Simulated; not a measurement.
# TlCl: crystal structure

TlCl (space group P6₃/mmc, No. 194), a = 5.345 Å and c = 6.309 Å. Cell and atoms were relaxed with PBEsol.

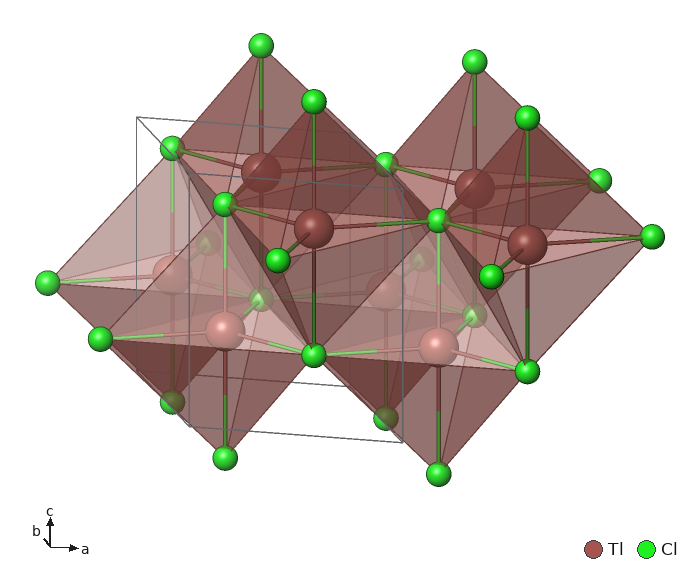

The Tl atoms sit inside the shaded polyhedra. Thin lines mark the conventional cell. Atoms beyond the cell are drawn where they complete the neighbours of those inside.

Around each Tl lie five Cl, at the corners of a trigonal bipyramid, 3.09–3.15 Å away. The TlCl₅ trigonal bipyramids share edges and corners with one another. Each Cl is bound to five Tl. The bonds link all atoms into one three-dimensional net.

With 2 formula units in a cell of 156.1 Å³ the density is 5.10 g/cm³. The structure was constructed for the calculation and doesn't come from an experiment.

Run time: 7.8 s on 4 threads of Arm Neoverse V2, shared host (cell relaxation, PBEsol, TlCl, 4 atoms, k-mesh 6×6×4, cutoff 420 eV).
